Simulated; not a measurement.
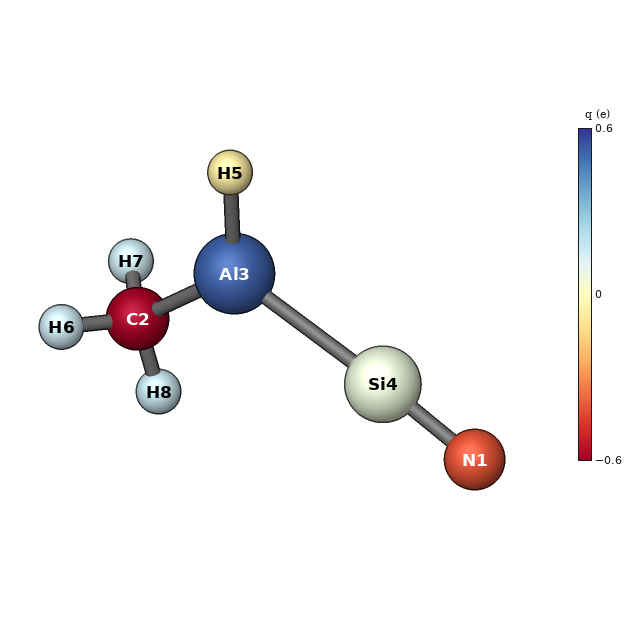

Atoms are coloured by their Mulliken charges. The geometry was computed by an optimisation with PBE0-D4/def2-TZVP. No frequency run is at hand to confirm it as a minimum. Method: RKS PBE0-D4/def2-TZVP.

Which atom carries the highest charge (most positive or least negative)?

Answer. Al3 (0.51 e).

And the lowest?

Answer. C2 (−0.59 e).

Give the Mulliken charges atom by atom.

```json
{"atom": "N1", "value (e)": "−0.41"}
{"atom": "C2", "value (e)": "−0.59"}
{"atom": "Al3", "value (e)": "0.51"}
{"atom": "Si4", "value (e)": "0.06"}
{"atom": "H5", "value (e)": "−0.06"}
{"atom": "H6", "value (e)": "0.16"}
{"atom": "H7", "value (e)": "0.16"}
{"atom": "H8", "value (e)": "0.17"}
```

Mulliken values depend strongly on the basis set and can even reverse the polarity of a bond.

Timing: the PBE0-D4/def2-TZVP run behind this (8 atoms in its input) needed 28 s of wall time on 2 threads of Arm Neoverse V1. Command: `dft run in.yaml --threads 2 --pin off --events-out ev --progress --plain --max-ram 4352MiB`. The host was shared, and the program was a development build.
